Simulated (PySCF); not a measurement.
# IF: calculation of the molecule and its ions

IF (iodine monofluoride), computed with EOM-CCSD/Sapporo-DZP, RHF, sfX2C (PySCF 2.14.0).

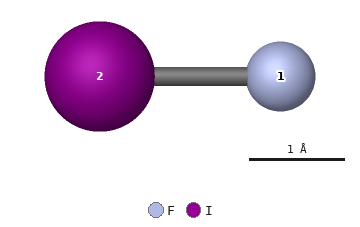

**Figure 1.** The input geometry (ball-and-stick view, seen on its broad side; atoms are numbered from 1 in the order of the input).

Summary

```csv
quantity,value
outcome,converged
total energy,−7147.514888 hartree
SCF energy,−7147.195254 hartree
correlation energy,−0.319634 hartree
basis functions,50
T1 diagnostic,0.011
HOMO of the SCF reference,−10.98 eV
LUMO of the SCF reference,0.23 eV
ionisation energy,"10.50, 10.50 eV"
hardware,"1 thread of Arm Neoverse V2, 24 GiB of memory available, shared host"
wall time,2 s
peak memory,0.17 GiB
```

Input file (calc.py)
```python
import numpy
from pyscf import gto, cc
from rdkit import Chem

rd = Chem.MolFromMolFile('mol.sdf', removeHs=False, sanitize=False)
xyz = rd.GetConformer().GetPositions()
geom = [(a.GetSymbol(), tuple(x)) for a, x in zip(rd.GetAtoms(), xyz)]
for s, x in geom:
    print('%-2s %12.6f %12.6f %12.6f' % (s, *x))

system = gto.M(
    atom=geom,
    basis='sapporo-dzp',
    charge=0,
    max_memory=1860,
    verbose=4,
    symmetry=True,
)

mf = system.RHF()
mf = mf.x2c()
mf.kernel()

mycc = cc.CCSD(mf, frozen=19)
mycc.kernel()
energy = mycc.e_tot
print(f'total energy: {energy:.8f} hartree')

e, vec = mycc.ipccsd(nroots=2)
roots = numpy.atleast_1d(e) * 27.211386
print('EOM-IP-CCSD roots (eV)')
for i, w in enumerate(roots, 1):
    print('%3d %10.4f' % (i, w))
```

File mol.sdf
```

     RDKit          3D

  2  1  0  0  0  0  0  0  0  0999 V2000
    0.0000    0.0000    0.0000 F   0  0  0  0  0  0  0  0  0  0  0  0
    0.0000    0.0000    1.9098 I   0  0  0  0  0  0  0  0  0  0  0  0
  2  1  1  0
M  END
$$$$
```

Run as:
```bash
OMP_NUM_THREADS=1 python calc.py
```

Output
```
F      0.000000     0.000000     0.000000
I      0.000000     0.000000     1.909800

PySCF version 2.14.0

[INPUT] num. atoms = 2
[INPUT] num. electrons = 62
[INPUT] charge = 0
[INPUT] spin (= nelec alpha-beta = 2S) = 0
[INPUT] symmetry True subgroup None
[INPUT] Mole.unit = angstrom
[INPUT] Symbol           X                Y                Z      unit          X                Y                Z       unit  Magmom
[INPUT]  1 F      0.000000000000   0.000000000000   0.000000000000 AA    0.000000000000   0.000000000000   0.000000000000 Bohr   0.0
[INPUT]  2 I      0.000000000000   0.000000000000   1.909800000000 AA    0.000000000000   0.000000000000   3.608998952694 Bohr   0.0

nuclear repulsion = 132.169614414515
point group symmetry = Coov
symmetry origin: [0.         0.         3.08511201]
symmetry axis x: [1. 0. 0.]
symmetry axis y: [0. 1. 0.]
symmetry axis z: [0. 0. 1.]
num. orbitals of irrep A1 = 20
num. orbitals of irrep E1x = 11
num. orbitals of irrep E1y = 11
num. orbitals of irrep E2x = 4
num. orbitals of irrep E2y = 4
number of shells = 20
number of NR pGTOs = 167
number of NR cGTOs = 50
basis = sapporo-dzp
ecp = {}

******** <class 'pyscf.x2c.sfx2c1e.sfX2C1eSymAdaptedRHF'> ********
method = sfX2C1eSymAdaptedRHF
initial guess = minao
damping factor = 0
level_shift factor = 0
DIIS = <class 'pyscf.scf.diis.CDIIS'>
diis_start_cycle = 1
diis_space = 8
diis_damp = 0
SCF conv_tol = 1e-09
SCF conv_tol_grad = None
SCF max_cycles = 50
direct_scf = True
direct_scf_tol = 1e-13

******** <class 'pyscf.x2c.sfx2c1e.SpinFreeX2CHelper'> ********
approx = 1e
xuncontract = 1
Freeze 0 electrons in irreps []
    62 free electrons in irreps A1 E1x E1y E2x E2y
Set gradient conv threshold to 3.16228e-05
Initial guess from minao.
init E= -7132.89375372607
HOMO (E1y) = -0.361873482275198  LUMO (A1) = -0.194324784747727  gap/eV = 4.55923
cycle= 1 E= -7147.17076651277  delta_E= -14.3  |g|= 0.364  |ddm|= 2.15
HOMO (E1y) = -0.411372748172447  LUMO (A1) = 0.00423847392187504  gap/eV = 11.30936
cycle= 2 E= -7147.18738773373  delta_E= -0.0166  |g|= 0.217  |ddm|= 0.421
HOMO (E1y) = -0.404628069036441  LUMO (A1) = 0.00297843459116853  gap/eV = 11.09154
cycle= 3 E= -7147.19499252174  delta_E= -0.0076  |g|= 0.0331  |ddm|= 0.16
HOMO (E1y) = -0.403354233624382  LUMO (A1) = 0.00800953190443154  gap/eV = 11.19378
cycle= 4 E= -7147.19524187732  delta_E= -0.000249  |g|= 0.00536  |ddm|= 0.0343
HOMO (E1y) = -0.403552482033508  LUMO (A1) = 0.00834837152112256  gap/eV = 11.20839
cycle= 5 E= -7147.19525394552  delta_E= -1.21e-05  |g|= 0.000767  |ddm|= 0.00897
HOMO (E1y) = -0.4035220590235  LUMO (A1) = 0.00837510403353958  gap/eV = 11.20829
cycle= 6 E= -7147.19525421738  delta_E= -2.72e-07  |g|= 0.000224  |ddm|= 0.00159
HOMO (E1y) = -0.403540670148987  LUMO (A1) = 0.00835110470423617  gap/eV = 11.20815
cycle= 7 E= -7147.19525424181  delta_E= -2.44e-08  |g|= 5.78e-05  |ddm|= 0.000447
HOMO (E1y) = -0.403534129832175  LUMO (A1) = 0.00835311146576911  gap/eV = 11.20802
cycle= 8 E= -7147.19525424397  delta_E= -2.15e-09  |g|= 1.58e-05  |ddm|= 0.00014
HOMO (E1y) = -0.403532841983055  LUMO (A1) = 0.00835341043909299  gap/eV = 11.20800
cycle= 9 E= -7147.19525424415  delta_E= -1.84e-10  |g|= 1.73e-06  |ddm|= 4.74e-05
HOMO (E1y) = -0.403532975161319  LUMO (A1) = 0.00835335901245093  gap/eV = 11.20800
Extra cycle  E= -7147.19525424416  delta_E= -7.28e-12  |g|= 7.06e-07  |ddm|= 3.88e-06
converged SCF energy = -7147.19525424416

******** <class 'pyscf.cc.ccsd.CCSD'> ********
CC2 = 0
CCSD nocc = 12, nmo = 31
frozen orbitals 19
max_cycle = 50
direct = 0
conv_tol = 1e-07
conv_tol_normt = 1e-05
diis_space = 6
diis_start_cycle = 0
diis_start_energy_diff = 1e+09
Init t2, MP2 energy = -7147.50375871668  E_corr(MP2) -0.308504472519484
Init E_corr(CCSD) = -0.308504472519754
cycle = 1  E_corr(CCSD) = -0.310004883741294  dE = -0.00150041122  norm(t1,t2) = 0.0525116
cycle = 2  E_corr(CCSD) = -0.318282482133651  dE = -0.00827759839  norm(t1,t2) = 0.0209754
cycle = 3  E_corr(CCSD) = -0.318287190424949  dE = -4.7082913e-06  norm(t1,t2) = 0.0108454
cycle = 4  E_corr(CCSD) = -0.319706042217972  dE = -0.00141885179  norm(t1,t2) = 0.00454694
cycle = 5  E_corr(CCSD) = -0.319699242463076  dE = 6.7997549e-06  norm(t1,t2) = 0.000962994
cycle = 6  E_corr(CCSD) = -0.319635256020924  dE = 6.39864422e-05  norm(t1,t2) = 0.000337759
cycle = 7  E_corr(CCSD) = -0.319629724155104  dE = 5.53186582e-06  norm(t1,t2) = 9.33865e-05
cycle = 8  E_corr(CCSD) = -0.319634841936529  dE = -5.11778142e-06  norm(t1,t2) = 3.24031e-05
cycle = 9  E_corr(CCSD) = -0.319634103293458  dE = 7.3864307e-07  norm(t1,t2) = 1.4095e-05
cycle = 10  E_corr(CCSD) = -0.319633982056715  dE = 1.21236743e-07  norm(t1,t2) = 5.58831e-06
cycle = 11  E_corr(CCSD) = -0.319633973516484  dE = 8.54023052e-09  norm(t1,t2) = 1.87225e-06
CCSD converged
E(CCSD) = -7147.514888217674  E_corr = -0.3196339735164845
total energy: -7147.51488822 hartree

******** <class 'pyscf.cc.eom_rccsd.EOMIP'> ********
max_space = 20
max_cycle = 50
conv_tol = 1e-07
partition = None
EOM-CCSD root 0 E = 0.3859589353182403  qpwt = 0.967979  conv = True
EOM-CCSD root 1 E = 0.3859589353319735  qpwt = 0.967979  conv = True
EOM-IP-CCSD roots (eV)
  1    10.5025
  2    10.5025
```

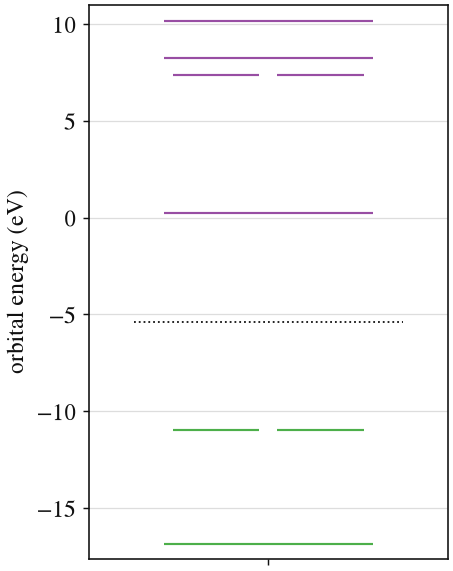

**Figure 2.** Orbital energies near the frontier (SCF reference); the dotted line parts filled from empty levels, and levels within 0.02 eV of each other stand side by side. Highest filled −10.98 eV, lowest empty 0.23 eV, 11.21 eV apart.
